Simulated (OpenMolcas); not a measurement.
**Excited-state calculation, with input and output: CH3Cl3Sn (part 2 of 2)**

CH3Cl3Sn, SMILES [CH3][Sn]([Cl])([Cl])[Cl]; CASSCF/def2-SVP (OpenMolcas 26.06). The geometry comes from this level: GFN2-xTB.

Geometry of the input (Å):
```
C  -0.9273  -0.2824  0.8956
Sn 0.6319  0.1911  -0.6092
Cl 2.5273  -1.1367  -0.3747
Cl -0.1191  -0.1144  -2.7901
Cl 1.3544  2.3989  -0.4715
H  -1.2117  -1.3174  0.7544
H  -0.4927  -0.1228  1.8743
H  -1.7628  0.3837  0.7212
```

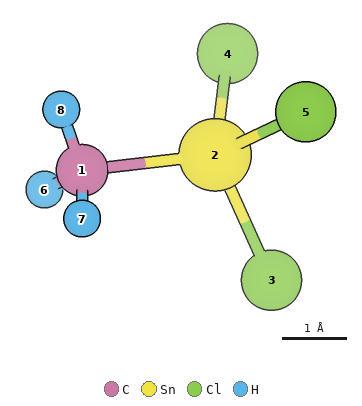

Fig. 1: The input geometry (ball-and-stick view, seen at a tilt; atoms are numbered from 1 in the order of the input). Sticks mark near contacts.

**What the program printed, continued**
```
          iter iter root      energy       change     param      element    value   shift minimum  type update hh:mm:ss
 Nr of preliminary CI iterations:   3
      Total energies have been shifted. Add                -1000.00 au
        1   1   18    0  -630.94506415    0.00E+00   2.34E-01*  34  50 1 -2.50E-02*  0.30   0.00    SX    NO    0:00:00
        2   4   17    0  -630.95505254   -9.99E-03*  1.46E-01*  20 108 1  6.31E-03*  0.31   0.00    SX    NO    0:00:00
        3   4   21    0  -630.95903525   -3.98E-03* -1.17E-01*  35  42 1  1.03E-02*  0.31   0.00    SX    NO    0:00:00
        4   5   33    0  -630.96334415   -4.31E-03*  9.63E-02   35  42 1  1.04E-02*  0.31   0.00    SX    NO    0:00:00
        5   4   12    0  -630.96860050   -5.26E-03*  2.46E-01*  35  42 1  6.49E-03*  0.30   2.50    QN   YES    0:00:00
        6   4   22    0  -630.97648575   -7.89E-03* -5.84E-02   35  42 1 -1.22E-02*  0.30   1.17    QN   YES    0:00:00
        7   3   60    0  -630.97407607    2.41E-03* -1.12E-01*  35  42 1 -1.59E-02*  0.30  -0.50    QN   YES    0:00:00
        8   6   13    0  -630.97844939   -4.37E-03* -1.32E-01*  35  42 1 -1.26E-02*  0.30   2.40    QN   YES    0:00:00
        9   5   18    0  -630.98248756   -4.04E-03*  1.01E-01*  35  42 1 -9.91E-03*  0.30   1.63    QN   YES    0:00:00
       10   5   34    0  -630.98524290   -2.76E-03*  1.60E-01*  35  45 1 -6.69E-03*  0.30   2.02    QN   YES    0:00:00
       11   5   12    0  -630.98872810   -3.49E-03*  1.81E-01*  29  63 1 -6.60E-03*  0.30   1.96    QN   YES    0:00:00
       12   5   18    0  -630.99204069   -3.31E-03* -1.30E-01*  32  65 1  6.22E-03*  0.30   1.76    QN   YES    0:00:00
       13   5   15    0  -630.99437289   -2.33E-03* -6.09E-02   35  42 1  6.21E-03*  0.30   1.80    QN   YES    0:00:00
       14   5   14    0  -630.99591214   -1.54E-03* -3.77E-02   35  42 1  5.88E-03*  0.30   1.77    LS   YES    0:00:00
       15   5   14    0  -630.99629057   -3.78E-04* -2.16E-02   35  42 1  5.73E-03*  0.30   1.31    QN   YES    0:00:00
       16   5   14    0  -630.99676033   -4.70E-04* -1.86E-02   35  42 1  3.14E-03*  0.30   1.97    LS   YES    0:00:00
       17   5   14    0  -630.99693581   -1.75E-04* -2.00E-02   29  63 1  1.88E-03*  0.30   1.27    QN   YES    0:00:00
       18   5   14    0  -630.99712088   -1.85E-04* -2.49E-02   34  53 1 -8.98E-04*  0.30   2.43    LS   YES    0:00:00
       19   5   14    0  -630.99721586   -9.50E-05* -1.89E-02   35  42 1 -1.97E-03*  0.30   1.12    QN   YES    0:00:00
       20   5   14    0  -630.99731987   -1.04E-04* -2.47E-02   35  42 1 -1.24E-03*  0.30   2.50    LS   YES    0:00:00
       21   5   14    0  -630.99739275   -7.29E-05*  2.62E-02   29  45 1 -8.50E-04*  0.30   1.46    QN   YES    0:00:00
       22   6   14    0  -630.99748437   -9.16E-05*  2.68E-02   29  45 1 -1.01E-03*  0.29   1.86    QN   YES    0:00:00
       23   5   13    0  -630.99755559   -7.12E-05*  1.20E-02   29  45 1 -6.21E-04*  0.29   1.44    QN   YES    0:00:00
       24   5   13    0  -630.99758370   -2.81E-05*  9.63E-03   35  46 1  4.12E-04*  0.29   1.66    QN   YES    0:00:00
       25   5   12    0  -630.99760038   -1.67E-05*  7.06E-03   35  60 1  2.93E-04*  0.29   1.59    QN   YES    0:00:00
       26   5   12    0  -630.99760977   -9.39E-06*  7.60E-03   29  45 1  2.59E-04*  0.29   1.82    QN   YES    0:00:00
       27   5   12    0  -630.99761789   -8.12E-06*  9.28E-03   37  40 1 -2.63E-04*  0.29   1.97    QN   YES    0:00:00
       28   5   12    0  -630.99762665   -8.76E-06* -1.27E-02   37  40 1 -2.95E-04*  0.29   2.12    QN   YES    0:00:00
       29   6   12    0  -630.99763744   -1.08E-05*  1.95E-02   35  60 1 -3.67E-04*  0.29   2.21    QN   YES    0:00:00
       30   6   12    0  -630.99765154   -1.41E-05*  3.14E-02   29  45 1 -4.35E-04*  0.30   2.41    QN   YES    0:00:00
       31   6   13    0  -630.99767222   -2.07E-05* -5.53E-02   29  45 1 -4.43E-04*  0.30   2.50    QN   YES    0:00:00
       32   6   13    0  -630.99770697   -3.47E-05* -9.82E-02   33  44 1  4.62E-04*  0.30   2.50    QN   YES    0:00:00
       33   7   14    0  -630.99776453   -5.76E-05* -1.16E-01*  35  60 1  8.10E-04*  0.30   1.71    QN   YES    0:00:00
       34   7   15    0  -630.99782585   -6.13E-05* -8.56E-02   35  60 1  1.37E-03*  0.30   1.25    QN   YES    0:00:00
       35   6   15    0  -630.99792274   -9.69E-05* -1.42E-01*  35  60 1  1.73E-03*  0.30   2.50    QN   YES    0:00:00
       36   6   15    0  -630.99814983   -2.27E-04*  1.34E-01*  35  60 1  2.02E-03*  0.30   2.14    QN   YES    0:00:00
       37   6   16    0  -630.99838988   -2.40E-04*  1.22E-01*  35  60 1  1.92E-03*  0.30   2.04    QN   YES    0:00:00
       38   6   16    0  -630.99860389   -2.14E-04*  7.97E-02   29  45 1  1.54E-03*  0.30   2.04    QN   YES    0:00:00
       39   5   16    0  -630.99879855   -1.95E-04*  1.32E-01*  33  44 1 -1.37E-03*  0.29   1.41    QN   YES    0:00:00
       40   6   16    0  -630.99890090   -1.02E-04*  1.66E-02   42  76 1 -1.42E-03*  0.29   1.01    QN   YES    0:00:00
       41   5   15    0  -630.99899517   -9.43E-05* -2.50E-02   35  60 1 -7.66E-04*  0.29   1.41    QN   YES    0:00:00
       42   5   14    0  -630.99904399   -4.88E-05* -1.07E-02   35  60 1 -6.22E-04*  0.29   1.44    QN   YES    0:00:00
       43   5   14    0  -630.99907177   -2.78E-05*  1.58E-02   33  44 1  3.55E-04*  0.29   1.36    QN   YES    0:00:00
       44   5   14    0  -630.99908508   -1.33E-05* -1.15E-02   35  45 1  2.69E-04*  0.29   1.75    QN   YES    0:00:00
       45   5   13    0  -630.99909429   -9.21E-06*  6.57E-03   35  60 1  2.62E-04*  0.29   1.59    QN   YES    0:00:00
       46   5   13    0  -630.99909913   -4.84E-06*  3.98E-03   35  42 1  1.94E-04*  0.29   1.66    QN   YES    0:00:00
       47   5   13    0  -630.99910207   -2.94E-06*  2.76E-03   35  42 1  1.18E-04*  0.29   1.60    QN   YES    0:00:00
       48   5   13    0  -630.99910385   -1.78E-06* -2.51E-03   37  38 1  9.79E-05   0.29   1.72    QN   YES    0:00:00
       49   5   13    0  -630.99910528   -1.43E-06* -3.40E-03   35  60 1 -1.13E-04*  0.29   1.86    QN   YES    0:00:00
       50   5   12    0  -630.99910672   -1.44E-06* -4.82E-03   35  42 1 -1.14E-04*  0.29   1.98    QN   YES    0:00:00
       51   5   13    0  -630.99910838   -1.66E-06* -6.61E-03   35  42 1 -1.20E-04*  0.29   2.00    QN   YES    0:00:00
       52   5   13    0  -630.99911033   -1.95E-06* -8.54E-03   35  45 1  1.25E-04*  0.29   1.98    QN   YES    0:00:00
       53   5   12    0  -630.99911256   -2.23E-06* -9.97E-03   35  60 1  1.29E-04*  0.29   1.94    QN   YES    0:00:00
       54   5   12    0  -630.99911492   -2.36E-06* -1.04E-02   35  60 1  1.32E-04*  0.29   1.90    QN   YES    0:00:00
       55   5   13    0  -630.99911723   -2.32E-06* -1.01E-02   39  54 1  1.04E-04*  0.29   1.87    QN   YES    0:00:00
       56   5   13    0  -630.99911944   -2.20E-06* -9.87E-03   35  45 1 -1.15E-04*  0.29   1.88    QN   YES    0:00:00
       57   5   13    0  -630.99912159   -2.15E-06*  1.00E-02   35  45 1 -1.03E-04*  0.29   1.90    QN   YES    0:00:00
       58   5   13    0  -630.99912374   -2.15E-06*  9.72E-03   33  43 1  1.28E-04*  0.29   1.86    QN   YES    0:00:00
       59   5   13    0  -630.99912574   -2.00E-06*  7.83E-03   33  43 1  1.19E-04*  0.29   1.77    QN   YES    0:00:00
       60   5   13    0  -630.99912730   -1.56E-06* -4.71E-03   35  42 1 -9.29E-05   0.29   1.67    QN   YES    0:00:00
       61   5   12    0  -630.99912829   -9.89E-07*  2.77E-03   35  45 1  7.53E-05   0.29   1.62    QN   YES    0:00:00
       62   5   11    0  -630.99912885   -5.59E-07*  1.95E-03   35  60 1  5.31E-05   0.29   1.64    QN   YES    0:00:00
       63   4   11    0  -630.99912918   -3.29E-07*  1.50E-03   33  43 1 -4.88E-05   0.29   1.63    QN   YES    0:00:00
       64   4   11    0  -630.99912938   -2.00E-07*  1.04E-03   35  45 1 -2.99E-05   0.29   1.60    QN   YES    0:00:00
       65   4   11    0  -630.99912949   -1.09E-07*  5.93E-04   35  45 1 -2.76E-05   0.29   1.53    QN   YES    0:00:00
       66   3   10    0  -630.99912954   -5.24E-08* -2.94E-04   35  60 1 -1.63E-05   0.29   1.50    QN   YES    0:00:00
       67   3    9    0  -630.99912956   -2.42E-08* -2.36E-04   33  43 1  1.23E-05   0.29   1.50    QN   YES    0:00:00
       68   3    9    0  -630.99912957   -1.20E-08*  2.26E-04   35  45 1  6.39E-06   0.29   1.50    QN   YES    0:00:00
       69   3    9    0  -630.99912958   -7.00E-09   2.55E-04   35  45 1  6.21E-06   0.29   1.61    QN   YES    0:00:00
      Convergence after 69 iterations
       70   3    9    0  -630.99912959   -5.32E-09   2.55E-04   33  43 1 -5.44E-06   0.29   1.61    QN   YES    0:00:00

      ************************************************************************************************************************
                                                      Wave function printout:
                       occupation of active orbitals, and spin coupling of open shells (u,d: Spin up or down)
      ************************************************************************************************************************

      Note: transformation to natural orbitals
      has been made, which may change the order of the CSFs.

      printout of CI-coefficients larger than  0.05 for root  1
      energy=   -1631.173305
      conf/sym  11111111     Coeff  Weight
             1  22220000  -0.97810 0.95668
             2  222ud000  -0.05988 0.00359
            11  2u220d00   0.05844 0.00342
            24  2220u00d   0.06536 0.00427
            27  22200002   0.06824 0.00466

      printout of CI-coefficients larger than  0.05 for root  2
      energy=   -1630.916800
      conf/sym  11111111     Coeff  Weight
             6  22u2d000   0.81223 0.65971
             7  22u20d00   0.18954 0.03593
            14  u222d000  -0.45367 0.20582
            15  u2220d00   0.20734 0.04299
            48  u22d2000   0.05515 0.00304
            98  ud222000   0.07485 0.00560
           171  22u0d002   0.05402 0.00292

      printout of CI-coefficients larger than  0.05 for root  3
      energy=   -1630.907283
      conf/sym  11111111     Coeff  Weight
             6  22u2d000   0.45098 0.20338
             7  22u20d00   0.20824 0.04336
            14  u222d000   0.81745 0.66822
            15  u2220d00  -0.15524 0.02410
            18  22202000  -0.05145 0.00265
            68  2ud22000   0.05925 0.00351
            78  u2d22000   0.05570 0.00310
            98  ud222000  -0.07151 0.00511
           142  u2u2dd00   0.05239 0.00274
           211  u220d002   0.05615 0.00315

      Natural orbitals and occupation numbers for root  1
      sym 1:   1.990684   1.978447   1.999208   1.963724   0.039309   0.009964   0.001365   0.017299

      Natural orbitals and occupation numbers for root  2
      sym 1:   1.893303   1.978526   1.093525   1.965450   0.936724   0.094008   0.006553   0.031911

      Natural orbitals and occupation numbers for root  3
      sym 1:   1.113380   1.978238   1.898113   1.961244   0.928651   0.086677   0.005536   0.028162

      ************************************************************************************************************************
      *                                                    Final results                                                     *
      ************************************************************************************************************************

++    Final optimization conditions:
      ------------------------------

      Average CI energy                           -1630.99912959
      RASSCF energy for state  3                  -1630.90728319
      Super-CI energy                                -0.00000000
      RASSCF energy change                            0.00000000
      Max change in MO coefficients              -3.921E-04
      Max non-diagonal density matrix element     2.554E-04
      Maximum BLB matrix element                 -5.435E-06
      (orbital pair  33,  43 in symmetry   1)
      Norm of electronic gradient            5.509E-02
--

      Final state energy(ies):
      ------------------------

::    RASSCF root number  1 Total energy:  -1631.17330511
::    RASSCF root number  2 Total energy:  -1630.91680046
::    RASSCF root number  3 Total energy:  -1630.90728319
      Von Neumann Entropy (Root   1) =  0.26465

      Mulliken population analysis for root number:  1
      -----------------------------------------------

++    Molecular charges:
      ------------------

      Mulliken charges per centre
      ---------------------------

                C1      SN2     CL3     CL4     CL5     H6      H7      H8
      Total    6.3355 20.7781 17.3770 17.3106 17.4402  0.9184  0.9177  0.9226

      N-E     -0.3355  1.2219 -0.3770 -0.3106 -0.4402  0.0816  0.0823  0.0774

      Total electronic charge=   82.000000

      Total            charge=   -0.000000
--

      Expectation values of various properties for root number:  1
      -----------------------------------------------------------

++    Molecular properties:
      ---------------------

      Charge (e):
                      =   -0.0000
      Dipole Moment (debye):
      Origin of the operator (angstrom)=    0.8035    0.2443   -0.7759
                   X= -2.9408E+00               Y= -1.3025E+00               Z=  2.0120E+00           Total=  3.7939E+00
      Quadrupole Moment (debye*angstrom):
      Origin of the operator (angstrom)=    0.8035    0.2443   -0.7759
                  XX= -7.1078E+01              XY=  9.2793E-01              XZ= -3.1903E+00              YY= -7.6123E+01
                  YZ= -1.1000E+00              ZZ= -6.9977E+01
      In traceless form (debye*angstrom)
                  XX=  1.9720E+00              XY=  1.3919E+00              XZ= -4.7855E+00              YY= -5.5957E+00
                  YZ= -1.6500E+00              ZZ=  3.6236E+00
--

      Von Neumann Entropy (Root   2) =  1.43339

      Mulliken population analysis for root number:  2
      -----------------------------------------------

++    Molecular charges:
      ------------------

      Mulliken charges per centre
      ---------------------------

                C1      SN2     CL3     CL4     CL5     H6      H7      H8
      Total    6.3797 21.2576 17.4343 17.1486 17.0074  0.9251  0.9220  0.9252

      N-E     -0.3797  0.7424 -0.4343 -0.1486 -0.0074  0.0749  0.0780  0.0748

      Total electronic charge=   82.000000

      Total            charge=   -0.000000
--

      Expectation values of various properties for root number:  2
      -----------------------------------------------------------

++    Molecular properties:
      ---------------------

      Charge (e):
                      =   -0.0000
      Dipole Moment (debye):
      Origin of the operator (angstrom)=    0.8035    0.2443   -0.7759
                   X= -2.4192E+00               Y=  2.2495E+00               Z=  4.7846E-01           Total=  3.3380E+00
      Quadrupole Moment (debye*angstrom):
      Origin of the operator (angstrom)=    0.8035    0.2443   -0.7759
                  XX= -7.2837E+01              XY=  4.2870E+00              XZ= -1.3990E+00              YY= -6.9324E+01
                  YZ=  9.1489E-01              ZZ= -6.8649E+01
      In traceless form (debye*angstrom)
                  XX= -3.8504E+00              XY=  6.4305E+00              XZ= -2.0985E+00              YY=  1.4192E+00
                  YZ=  1.3723E+00              ZZ=  2.4312E+00
--

      Von Neumann Entropy (Root   3) =  1.40560

      Mulliken population analysis for root number:  3
      -----------------------------------------------

++    Molecular charges:
      ------------------

      Mulliken charges per centre
      ---------------------------

                C1      SN2     CL3     CL4     CL5     H6      H7      H8
      Total    6.3688 21.2050 17.4322 17.0457 17.1785  0.9233  0.9218  0.9247

      N-E     -0.3688  0.7950 -0.4322 -0.0457 -0.1785  0.0767  0.0782  0.0753

      Total electronic charge=   82.000000

      Total            charge=   -0.000000
--

      Expectation values of various properties for root number:  3
      -----------------------------------------------------------

++    Molecular properties:
      ---------------------

      Charge (e):
                      =   -0.0000
      Dipole Moment (debye):
      Origin of the operator (angstrom)=    0.8035    0.2443   -0.7759
                   X= -3.3312E+00               Y=  5.8284E-01               Z= -2.9980E-01           Total=  3.3951E+00
      Quadrupole Moment (debye*angstrom):
      Origin of the operator (angstrom)=    0.8035    0.2443   -0.7759
                  XX= -7.2271E+01              XY=  3.5966E+00              XZ= -1.3625E+00              YY= -7.2515E+01
                  YZ=  1.6830E-01              ZZ= -6.6924E+01
      In traceless form (debye*angstrom)
                  XX= -2.5519E+00              XY=  5.3949E+00              XZ= -2.0437E+00              YY= -2.9175E+00
                  YZ=  2.5245E-01              ZZ=  5.4694E+00
--

      Average orbitals are written to the RASORB file
      Natural orbitals for root   1 are written to the RASORB.1 file
      Natural orbitals for root   2 are written to the RASORB.2 file
      Natural orbitals for root   3 are written to the RASORB.3 file
      Spin density orbitals for root   1 are written to the SPDORB.1 file
      Spin density orbitals for root   2 are written to the SPDORB.2 file
      Spin density orbitals for root   3 are written to the SPDORB.3 file

--- Stop Module: rasscf /rc=_RC_ALL_IS_WELL_ ---
           step2.SpdOrb.1 step2.SpdOrb.2 step2.SpdOrb.3 xmldump
--- Module rasscf spent 29 seconds ---

.##################.
.# Happy landing! #.
.##################.

    Timing: Wall=31.63 User=30.20 System=1.41
```

**Key numbers**

| quantity | value |
| --- | --- |
| outcome | converged |
| total energy | −1631.173305 hartree |
| CASSCF energy | −1631.173305 hartree |
| basis functions | 109 |
| wall time | 32 s |
| peak memory | 0.08 GiB |

**Notes**

Also noted for this run: an active orbital turned away from the chosen space.

Hardware: one thread of Arm Neoverse V2. The host was shared with other jobs.
